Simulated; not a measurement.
# 2H-TiCl₂ bilayer, 2H (AA'): how its atoms lie

2H-TiCl₂ bilayer, 2H (AA'); a = 3.236 Å in the plane. The picture shows the structure after relaxing cell and atoms with PBE with D3(BJ) dispersion.

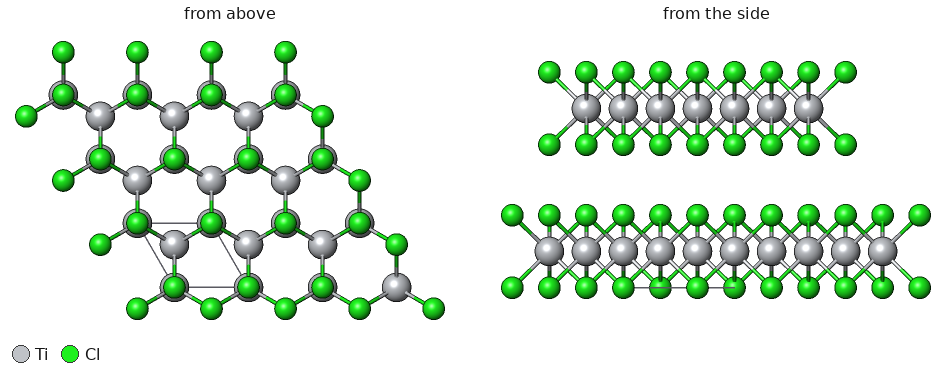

Two layers lie on one another. The gap between them, from the highest nuclei of one to the lowest of the next, measures 3.08 Å, and no bonds cross it. The closest atoms on its two sides are 3.60 Å apart. Around each Ti lie six Cl, at the corners of a trigonal prism, 2.45 Å away. Seen from above, the lower neighbours of Ti hide right under the upper ones, as in any trigonal prism that stands upright.

Cost of the run (cell relaxation, PBE-D3(BJ), TiCl2, 6 atoms, k-mesh 12×12×1, cutoff 420 eV): 35 s of wall time on 4 threads of Intel Xeon Platinum 8488C (Sapphire Rapids), shared host.
